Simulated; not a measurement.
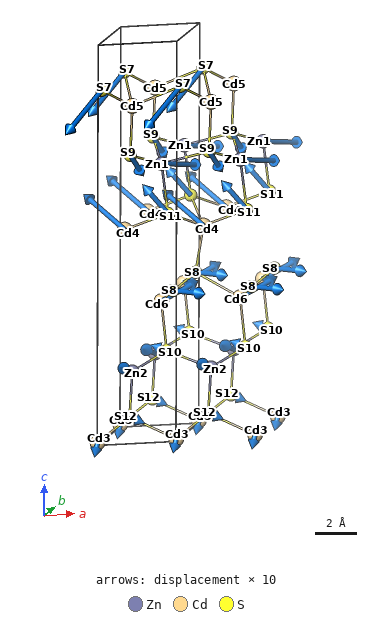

This is a relaxation of a crystal of ZnCd₂S₃ (a generated structure, set up in P1) (coarse preliminary run). The starting structure is drawn; blue arrows show the displacements (the part carried along by the change of the cell is left out), 10 times their true length.

A ball-and-stick model of the cell of the calculation, reduced to other axes, repeated 2 × 2 × 1 with one cell outlined, seen slightly off an axis. Lengths and directions refer to the drawn axes.

All numbers below come from DFT PBE, scalar-relativistic, plane waves, PAW.

Input
```yaml
crystal:
  lattice:
    - [4.1566063095, 0.0708373427, -0.0044280995]
    - [-2.0169562164, 3.417235524, -0.0126167175]
    - [-0.0218827261, -0.0846285785, 20.2294216747]
  atoms:
    - { symbol: Zn, position: [0.6000621705, 0.236157073, 0.3298227848] }
    - { symbol: Zn, position: [0.3850702467, 0.71731449, 0.8364748145] }
    - { symbol: Cd, position: [0.0139086845, 0.0141320989, 0.9937326993] }
    - { symbol: Cd, position: [-0.0793570225, -0.0020371249, 0.5036123287] }
    - { symbol: Cd, position: [0.3364709286, 0.6754193426, 0.170635911] }
    - { symbol: Cd, position: [0.638944854, 0.2652477944, 0.6752459219] }
    - { symbol: S, position: [0.0549104068, 0.0851937279, 0.1153863589] }
    - { symbol: S, position: [0.0649121626, 0.0025808343, 0.6253582774] }
    - { symbol: S, position: [0.3071237889, 0.6306181659, 0.2925694719] }
    - { symbol: S, position: [0.6659546891, 0.3533360411, 0.8005594841] }
    - { symbol: S, position: [0.6641449991, 0.364852558, 0.457914195] }
    - { symbol: S, position: [0.3478540917, 0.657184999, 0.9486877525] }
basis:
  ecutwfc: 420
kpoints:
  mp_grid: { grid: [6, 6, 1] }
hamiltonian:
  xc: pbe
scf:
  occupations: { method: gaussian, width: 0.1 }
  lower_state_search: "off"
output:
  forces: true
  stress: true
  eigenvalues: true
relax:
  adjacent_minimum: "off"
  f_tol: 0.025
  max_steps: 60
  cell: { stress_tol: 0.25 }
```

Run as
```bash
dft run input.yaml --threads 4 --pin off --max-ram 8192MiB --backend cpu --events-out ev --progress --plain --runs-dir out
```

### What did the optimiser do to the structure, and how much energy did it gain?

S7 moves most relative to the cell: 0.35 Å roughly along [−3 −3 −1]. By element the largest moves are S 0.35 Å, Zn 0.34 Å, Cd 0.33 Å. Cell: a 3.968 → 4.068 Å (+2.5 %), b 4.092 → 4.069 Å (−0.6 %), c 20.230 → 20.099 Å (−0.6 %), α 89.5° → 90.0°, β 89.6° → 90.0°, γ 62.1° → 60.0°. Volume −0.7 %. Some distances before and after: Cd4–S11 2.849 → 2.533 Å, Cd5–S7 2.839 → 2.536 Å, Zn1–S11 2.625 → 2.349 Å, Zn2–S10 2.696 → 2.448 Å. Bond angles that change, for instance: Cd4–S8–Cd6 127.8° → 112.7°, S8–Cd4–S11 97.1° → 111.4°, S9–Zn1–S11 119.1° → 106.6°. The space group, which depends on the tolerance, stays P1 (No. 1). Over 3 accepted moves (4 points after the start) the energy falls by 113 meV per atom. The largest force component goes from 2 to 0.01 eV/Å. Pressure: 1.65 GPa at the start and 0.01 GPa at the end. At 1 point the geometry stayed and the basis and grid were re-selected for the new cell (energy shift of 0.1 meV per atom at most each time). The run took 62 s on 4 threads of Arm Neoverse V2 (shared host), peak memory 1 GiB.
